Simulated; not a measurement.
**Run report: HO, geometry relaxation**

System: HO, multiplicity 2.
Method: PBE0/def2-SVP, UKS.

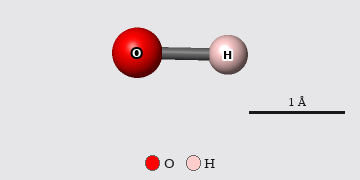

*The structure as given in the input (ball-and-stick view, seen at an oblique angle).*

Summary

| quantity | value |
| --- | --- |
| outcome | converged |
| total energy | −75.587689 hartree |
| basis functions | 19 |
| largest force | 0.009 eV/Å |
| ⟨S²⟩ | 0.752 |
| SCF solution under orbital rotations | stable |
| dipole moment | 1.74 D |
| hardware | 1 thread of Arm Neoverse V1, 24 GiB of memory available, shared host |
| wall time | 0.99 s |
| peak memory | 0.082 GiB |

Input file
```yaml
crystal:
  periodic: [false, false, false]
  atoms:
    - {symbol: O, position_ang: [-0.956500, -1.334700, 0.277900]}
    - {symbol: H, position_ang: [-1.029400, -2.171000, -0.184200]}
basis:
  gaussian:
    orbitals: def2-SVP
magnetization:
  spin_polarized: true
  initial_magnetization: 1
hamiltonian:
  xc: pbe0
relax: {}
```

Launched with:
```bash
dft run in.yaml --threads 1 --pin off --max-ram 3480MiB --events-out events.jsonl --progress --plain --runs-dir runs
```

Log
```
The last accepted step is kept in runs//last_step.txt (removed where the run ends without a failure and the disk answers)
Functional definition: PBE0
  name "PBE0"
  parameter a = 0.25
  parameter kappa = 0.804
  parameter beta = 0.06672455060314922
  exchange = (1 - a)*pbe_x(kappa = kappa, mu = beta*pi^2/3) + a*exact_x
  correlation = pbe_c(beta = beta)
191 factors; integrals over basis functions are off by at most 2.9e-4 eV
mean field evaluation 1: about -2055.9500 eV, gradient 1.6e1 eV
mean field evaluation 2: about -2055.9601 eV, gradient 1.6e1 eV
mean field evaluation 4: about -2056.8381 eV, gradient 6.0e-2 eV
mean field evaluation 8: about -2056.8373 eV, gradient 1.3e-4 eV
mean field -2056.83734288 eV, -75.5873781765 hartree, gradient 3.7e-5 eV, S^2 0.751938; 0 other end points of the search recorded, 0 dependent functions left out
the calculation of the forces begins
reference -2056.83735171 eV, -75.5873785011 hartree; 5, 4 occupied and 14, 15 virtual orbitals, 191 factors
relax step   1: F+E_penalty+E_count = -2056.83734288 eV  Δ(F+E_penalty+E_count) = +0.000e0 eV  max|allowed force component| = 8.297e-1 eV/Å  Δτ_max = 0.0000 Å  (22 SCF iters, accepted)
these checks for a lower state are left out or cut short: starts, cluster_reference, orbital_swaps, neighbouring_geometries, increment
191 factors; integrals over basis functions are off by at most 3.1e-4 eV
mean field evaluation 16: about -2056.8454 eV, gradient 1.4e-5 eV
mean field -2056.84535016 eV, -75.5876724386 hartree, gradient 1.4e-5 eV, S^2 0.751987; 0 other end points of the search recorded, 0 dependent functions left out
the calculation of the forces begins
reference -2056.84535899 eV, -75.5876727629 hartree; 5, 4 occupied and 14, 15 virtual orbitals, 191 factors
relax step   2: F+E_penalty+E_count = -2056.84535016 eV  Δ(F+E_penalty+E_count) = -8.007e-3 eV  max|allowed force component| = 1.860e-1 eV/Å  Δτ_max = 0.0070 Å  (23 SCF iters, accepted)
these checks for a lower state are left out or cut short: starts, cluster_reference, orbital_swaps, neighbouring_geometries, increment
191 factors; integrals over basis functions are off by at most 3.1e-4 eV
mean field -2056.84580255 eV, -75.5876890636 hartree, gradient 6.3e-6 eV, S^2 0.752002; 0 other end points of the search recorded, 0 dependent functions left out
the calculation of the forces begins
reference -2056.84581138 eV, -75.5876893882 hartree; 5, 4 occupied and 14, 15 virtual orbitals, 191 factors
relax step   3: F+E_penalty+E_count = -2056.84580255 eV  Δ(F+E_penalty+E_count) = -4.524e-4 eV  max|allowed force component| = 7.754e-3 eV/Å  Δτ_max = 0.0020 Å  (22 SCF iters, accepted)
191 factors; integrals over basis functions are off by at most 3.1e-4 eV
mean field evaluation 32: about -2056.8458 eV, gradient 6.4e-2 eV
```

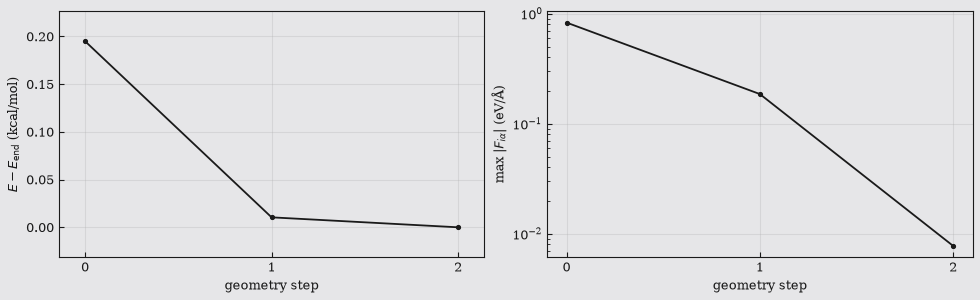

*Progress of the relaxation, step by step (the first geometry is step 0 here and step 1 in the log).*

After 2 geometry steps the energy has fallen by 0.20 kcal/mol. The largest force component goes from 0.83 to 0.0078 eV/Å. The largest moves after the best rigid fit, 0.009 Å, are those of O1 and H2. Largest moves by element: H 0.009 Å, O 0.009 Å. Among the contacts that change: O1–H2 0.958 → 0.976 Å. (Atoms are counted from 1 in the order of the input.)

```
mean field -2056.84580255 eV, -75.5876890636 hartree, gradient 6.3e-6 eV, S^2 0.752002; 1 other end points of the search recorded, 0 dependent functions left out
the calculation of the forces begins
reference -2056.84581138 eV, -75.5876893882 hartree; 5, 4 occupied and 14, 15 virtual orbitals, 191 factors
Total energy: -2056.84581138 eV, -75.5876893882 hartree
Atom 0 at    -0.955816    -1.326848     0.282239 Å, force     0.000676     0.007754     0.004285 eV/Å
Atom 1 at    -1.030084    -2.178852    -0.188539 Å, force    -0.000676    -0.007754    -0.004285 eV/Å
Dipole moment:    -0.027543    -0.315965    -0.174587 e Å
```

Trajectory as extended XYZ (Å, eV, eV/Å), 3 frames, from step=1 to step=3
```
2
Properties=species:S:1:pos:R:3:forces:R:3 step=1 energy=-2056.83734
O    -0.9565   -1.3347    0.2779    0.0723   0.8297   0.4584
H    -1.0294   -2.1710   -0.1842   -0.0723  -0.8297  -0.4584
2
Properties=species:S:1:pos:R:3:forces:R:3 step=2 energy=-2056.84535
O    -0.9560   -1.3286    0.2813    0.0162   0.1860   0.1027
H    -1.0299   -2.1771   -0.1876   -0.0162  -0.1860  -0.1027
2
Properties=species:S:1:pos:R:3:forces:R:3 step=3 energy=-2056.84580
O    -0.9558   -1.3268    0.2822    0.0007   0.0078   0.0043
H    -1.0301   -2.1789   -0.1885   -0.0007  -0.0078  -0.0043
```
